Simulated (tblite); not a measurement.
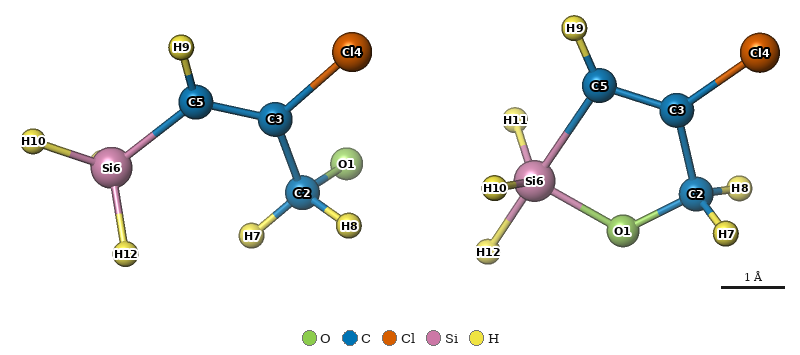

Two geometries of C₃H₆ClOSi (multiplicity 2), drawn at one scale. One is the start of a relaxation, the other its converged end. A ball-and-stick model, seen at a tilt.

The calculation used tblite, GFN2-xTB geometry optimisation, gas phase. 

> Which one is relaxed?

The right one is the relaxed one. The energy falls by 2.117 eV in 184 geometry steps. The largest move after the best rigid fit is that of O1, 2.47 Å. Largest moves by element: O 2.47 Å, H 1.79 Å, Si 0.53 Å, C 0.33 Å, Cl 0.13 Å. Among the contacts that change: O1–Si6 4.067 → 1.644 Å, C2–Si6 3.122 → 2.623 Å, C5–Si6 1.833 → 2.038 Å, C3–Cl4 1.783 → 1.736 Å. New bonds form, among them: O1–Si6 (4.07 → 1.64 Å). Bond angles that change, for instance: C5–Si6–H12 109.7° → 179.3°, C5–Si6–H11 112.6° → 84.8°, C5–Si6–H10 109.8° → 84.8°. Among other motions, torsion angles change about C2–C3 by about 115°.

The GFN2-xTB geometry optimisation behind this (12 atoms in its input) needed 2.2 s of wall time on one thread of Arm Neoverse N1, with a peak memory of 0.18 GiB. The host was shared with other jobs.
